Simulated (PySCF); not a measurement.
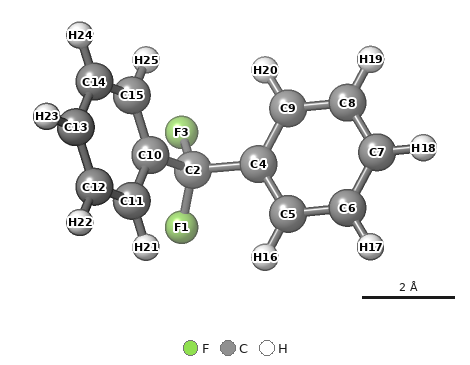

Fig. 1: The input geometry (ball-and-stick view, seen at a tilt; atoms are numbered from 1 in the order of the input).

## Run report: C₁₃H₁₀F₂, NMR shielding calculation

C₁₃H₁₀F₂, SMILES FC(F)(c1ccccc1)c1ccccc1, computed with GIAO PBE0/6-31G* NMR shielding, non-relativistic, gas phase (PySCF 2.14.0).

The geometry comes from this level: GFN2-xTB. Figures and captions count atoms from 1; the log counts them from 0 in places.

Output:
```
coarse grid: 22496 points
cycle   1  E = -700.2654900404  dE =  2.879e+00  |g| = 8.270e-01  |ddm| = 5.245e+00
cycle   2  E = -700.1504741626  dE =  1.150e-01  |g| = 1.178e+00  |ddm| = 1.657e+00
cycle   3  E = -700.3996536023  dE = -2.492e-01  |g| = 1.538e-01  |ddm| = 1.030e+00
cycle   4  E = -700.4050102955  dE = -5.357e-03  |g| = 6.673e-02  |ddm| = 2.507e-01
cycle   5  E = -700.4061445759  dE = -1.134e-03  |g| = 2.047e-02  |ddm| = 8.166e-02
cycle   6  E = -700.4062513913  dE = -1.068e-04  |g| = 4.246e-03  |ddm| = 2.380e-02
cycle   7  E = -700.4062557280  dE = -4.337e-06  |g| = 9.154e-04  |ddm| = 5.525e-03
final grid: 222632 points
cycle   8  E = -700.3019591507  dE = -6.823e-05  |g| = 1.010e-02  |ddm| = 4.512e-02
cycle   9  E = -700.3019512150  dE =  7.936e-06  |g| = 1.254e-02  |ddm| = 2.488e-02
cycle  10  E = -700.3019845926  dE = -3.338e-05  |g| = 1.615e-03  |ddm| = 1.348e-02
cycle  11  E = -700.3019850760  dE = -4.833e-07  |g| = 4.920e-04  |ddm| = 1.798e-03
cycle  12  E = -700.3019851308  dE = -5.480e-08  |g| = 1.842e-04  |ddm| = 7.192e-04
cycle  13  E = -700.3019851397  dE = -8.987e-09  |g| = 4.640e-05  |ddm| = 2.427e-04
cycle  14  E = -700.3019851403  dE = -5.227e-10  |g| = 1.317e-05  |ddm| = 5.807e-05
```

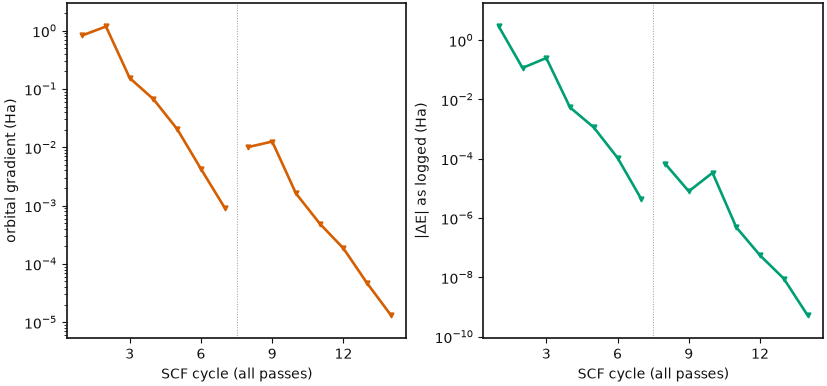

Fig. 2: Convergence of the self-consistent field: orbital gradient and size of the energy change against the SCF cycle. The dotted line marks the change from a coarse to the final integration grid. The first 7 cycles use a coarse grid, the final grid takes over at cycle 8, and the field converges after 14 cycles in all.

```
converged SCF energy = -700.3019851403

GIAO shielding tensors (ppm)
atom      isotropic    diamagn.    paramagn.     s11        s22        s33       span
  0 F      316.519     472.340    -155.821    236.706    347.133    365.719    129.013
  1 C       74.789     249.004    -174.215     59.266     61.672    103.428     44.163
  2 F      316.613     473.005    -156.392    236.854    347.277    365.707    128.852
  3 C       60.212     260.186    -199.974    -20.330     33.437    167.529    187.859
  4 C       77.599     263.364    -185.765    -13.856     57.731    188.921    202.777
  5 C       73.886     257.939    -184.053    -21.908     56.472    187.095    209.003
  6 C       74.147     256.556    -182.409    -21.337     56.302    187.475    208.813
  7 C       73.896     258.087    -184.190    -21.887     56.472    187.104    208.991
  8 C       77.627     263.598    -185.970    -13.818     57.763    188.937    202.754
  9 C       60.183     260.181    -199.998    -20.271     33.361    167.459    187.730
 10 C       77.606     263.353    -185.747    -13.844     57.727    188.935    202.779
 11 C       73.907     257.913    -184.006    -21.873     56.485    187.108    208.981
 12 C       74.156     256.538    -182.383    -21.324     56.319    187.472    208.796
 13 C       73.903     258.077    -184.173    -21.879     56.487    187.102    208.981
 14 C       77.603     263.600    -185.997    -13.835     57.709    188.935    202.770
 15 H       24.647      34.894     -10.247     20.385     23.134     30.422     10.037
 16 H       24.943      28.761      -3.818     21.067     25.546     28.217      7.150
 17 H       25.029      26.465      -1.436     21.339     26.170     27.578      6.240
 18 H       24.944      29.039      -4.095     21.068     25.548     28.217      7.149
 19 H       24.648      35.212     -10.564     20.388     23.136     30.420     10.032
 20 H       24.650      34.898     -10.248     20.385     23.134     30.430     10.046
 21 H       24.947      28.752      -3.805     21.070     25.549     28.221      7.152
 22 H       25.030      26.443      -1.413     21.339     26.173     27.579      6.240
 23 H       24.946      29.034      -4.088     21.069     25.550     28.220      7.151
 24 H       24.651      35.227     -10.576     20.383     23.138     30.432     10.049
```

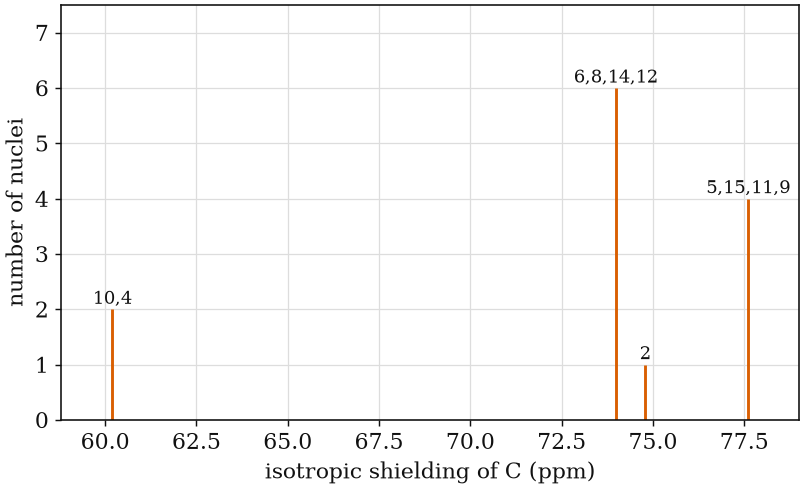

Fig. 3: Isotropic shieldings of the carbon nuclei in this fixed geometry, labelled by atom number; shielding grows to the right, so chemical shift grows to the left. The least shielded is C10 (60.2 ppm), the most shielded C9 (77.6 ppm).

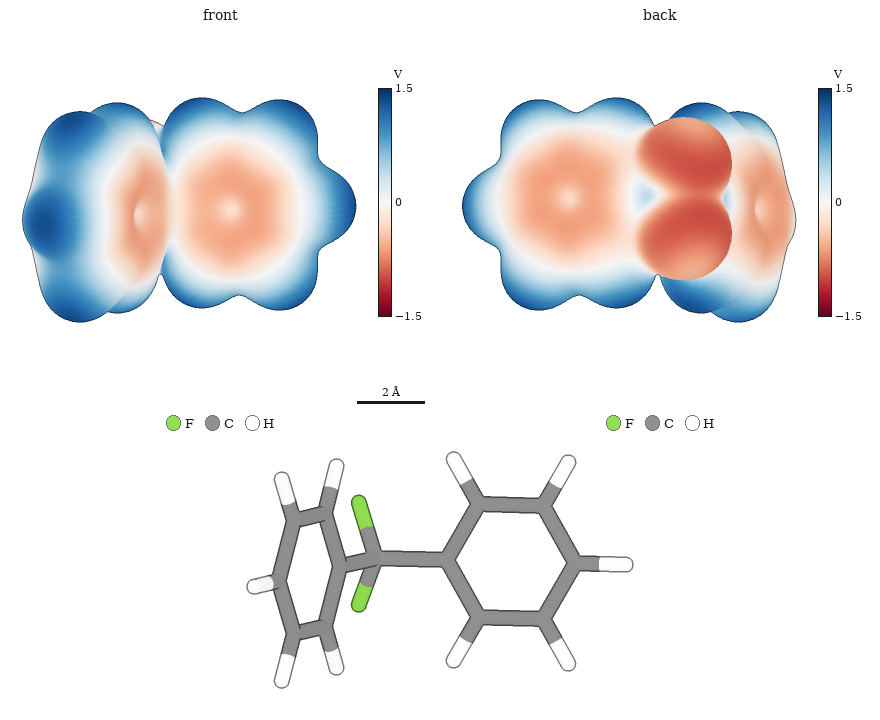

Fig. 4: The molecular electrostatic potential painted on the density surface at 0.004 e/bohr³, seen at a tilt and from behind; red is negative and blue positive. The bare structure is drawn below in the same view. Its dipole moment is 2.39 D.

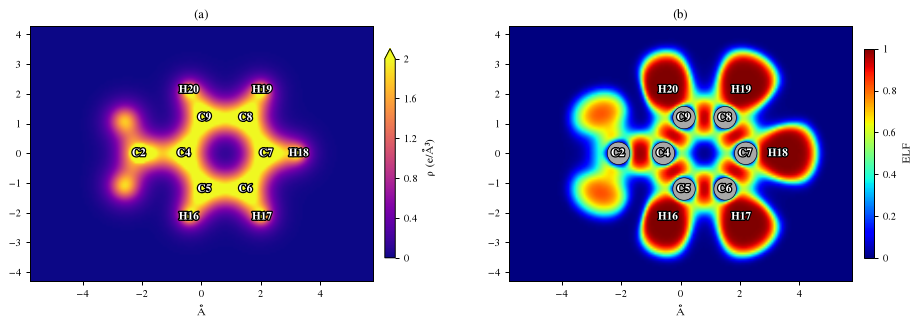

Fig. 5: (a) total electron density; (b) ELF on the plane of atoms C5, C6 and H17. Grey discs, where drawn, cover atomic cores. The section cuts through C and H sites. C–C (1.51 Å): ρ is about 1.8 e/Å³ halfway; the ELF peaks at about 1 between the atoms (a covalent bond).

This output came from the following input.

Input file:
```
{"job": {"xc": "PBE0", "basis": "6-31G*", "kind": "nmr", "pop": true}, "charge": 0, "multiplicity": 1}
F     -0.012415    -2.456426    -0.798694
C     -0.020511    -1.101403    -0.984393
F     -0.052665    -0.942068    -2.342268
C      1.230785    -0.478050    -0.405595
C      1.810493    -1.019836     0.733030
C      2.927373    -0.420349     1.286752
C      3.462821     0.719460     0.711265
C      2.883716     1.257729    -0.425342
C      1.766928     0.663457    -0.984839
C     -1.247454    -0.485402    -0.348185
C     -1.772168    -1.031874     0.814577
C     -2.869434    -0.442278     1.416006
C     -3.440262     0.691756     0.863747
C     -2.914263     1.236303    -0.295433
C     -1.816897     0.652478    -0.902291
H      1.396133    -1.914239     1.172690
H      3.380648    -0.846832     2.168963
H      4.334277     1.185634     1.146148
H      3.302871     2.142384    -0.880551
H      1.319221     1.073794    -1.877063
H     -1.331362    -1.922355     1.236011
H     -3.280285    -0.872349     2.316929
H     -4.297867     1.148706     1.334454
H     -3.360197     2.117554    -0.731354
H     -1.410421     1.068349    -1.811538
```

The first line tells a small driver script what to run in PySCF; the rest is the geometry in Å.

Launch command:
```bash
OMP_NUM_THREADS=1 python <driver script> task.json out
```

Results in brief:

| quantity | value |
| --- | --- |
| outcome | converged |
| total energy | −700.301985 hartree |
| HOMO | −6.87 eV |
| LUMO | −0.55 eV |
| dipole moment | 2.39 D |
| isotropic shielding, F | 316.5 to 316.6 ppm |
| isotropic shielding, C | 60.2 to 77.6 ppm |
| isotropic shielding, H | 24.6 to 25.0 ppm |
| hardware | 1 CPU thread, shared host |
| wall time | 83 s |
| peak memory | 1.1 GiB |

Hardware used: one thread of Arm Neoverse V1. The machine was shared with other jobs.
